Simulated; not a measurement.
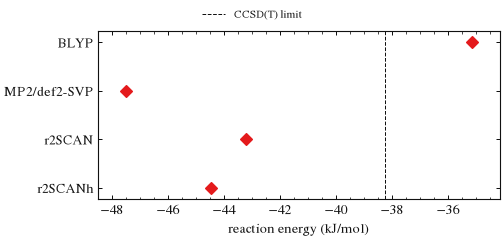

Electronic reaction energy of CH₅ClSiTe ([SiH3][Te]CCl) + SiPH₅ ([SiH3]P) → CH₆ClPSi (P[SiH2]CCl) + SiH₄Te ([SiH3][TeH]) (SMILES in brackets) at several levels (functionals in def2-TZVPP unless a basis is named), isolated molecules at PBE0-D4 triple-zeta geometries, minima by their frequencies, no zero-point or thermal terms. The line is frozen-core CCSD(T) at the basis limit (MP2 extrapolated from triple and quadruple zeta, plus CCSD(T) less MP2 in a smaller set). The distance of MP2/def2-SVP to the limit includes basis error. Core potentials past Kr.

Which level comes closest to the line (CCSD(T) limit), and which misses most?

Closest BLYP (−35.1 kJ/mol), against −38.2 kJ/mol; farthest MP2/def2-SVP (−47.5 kJ/mol).

Give the values.

```tsv
level	kJ/mol	less CCSD(T) limit
BLYP	−35.1	3.1
MP2/def2-SVP	−47.5	−9.3
r2SCAN	−43.2	−5.0
r2SCANh	−44.4	−6.2
CCSD(T) limit	−38.2	0.0
```

Note: outer-core shells are correlated without core-valence functions, which makes the correlated values less sure; spin-orbit coupling is left out, and with Te it can shift these values; one conformer of each flexible molecule.
